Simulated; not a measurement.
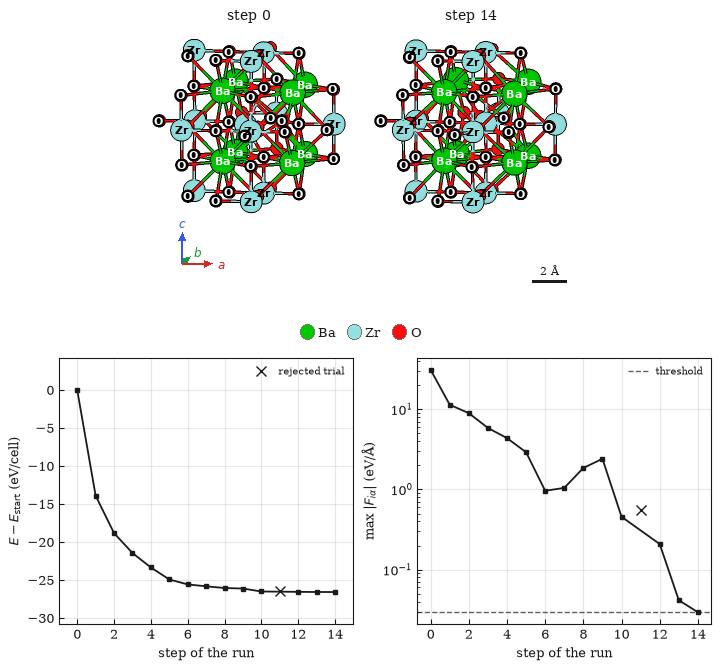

First and last geometry of a relaxation of a defect cell of composition Ba8Zr8O25, with the history of the run. Style: ball-and-stick. Shown: the atoms within 5.8 Å of the atom that moves most (axes of the cell of the calculation (origin shifted)), slightly off an axis.

All numbers below come from an electronic-structure code, DFT, PBEsol, PAW, plane waves. Set-up: plane-wave cutoff 420 eV; k-point mesh 1 × 1 × 1; mesh shifted by (0.25, 0.25, 0.25); no spin polarisation; atoms relaxed in a fixed cell; force threshold 0.03 eV/Å; at most 80 steps.

**Did the run converge, and what did it change?**

It converged. Over 13 accepted moves (14 points after the start) the energy falls by 26.560 eV per cell of the calculation. Largest force component: 31 eV/Å at the start, 0.029 eV/Å at the end. The line search rejected the trial step at point 11 of the run, counted from 0. The atom that moves furthest is a Zr atom (1.28 Å along [1 1 0]). By element the largest moves are Zr 1.28 Å, O 1.12 Å, Ba 0.21 Å. The cell doesn't change. Some distances before and after: O–O 1.496 → 2.663 Å, O–Zr 3.378 → 2.247 Å, O–Zr 3.172 → 2.114 Å, Ba–Zr 2.624 → 3.582 Å. New near contacts form: O–Zr (3.17 → 2.11 Å), O–Zr (3.19 → 2.24 Å), O–Zr (3.38 → 2.25 Å). Bond angles that change, for instance: O–Zr–O 169.2° → 85.5°, Zr–O–O 142.6° → 71.7°, O–Zr–O 113.8° → 175.8°.

```csv
step,"E − E(0), meV/atom","largest force component, eV/Å",note
0,0.00,30.9300,
1,-338.92,11.3600,
2,-458.96,8.9280,
3,-522.70,5.8420,
4,-569.09,4.3630,
5,-607.56,2.9060,
6,-623.47,0.9615,
7,-629.46,1.0460,
8,-634.96,1.8510,
9,-636.67,2.4100,
10,-646.12,0.4561,
11,-644.71,0.5589,rejected
12,-647.28,0.2086,
13,-647.77,0.0416,
14,-647.80,0.0295,
```

Limits of the set-up: the periodic images lie only 8.4 Å apart, so the values are limited by the cell's size.

Cost: the PBEsol relaxation behind this (41 atoms in its input) needed 28 s on 8 threads of Intel Xeon 6975P-C. The command was `dft run in.yaml --threads 8 --pin off --max-ram 13300MiB --runs-dir r --events-out ev --progress --plain`. The host was shared with other jobs. The program was a development build.
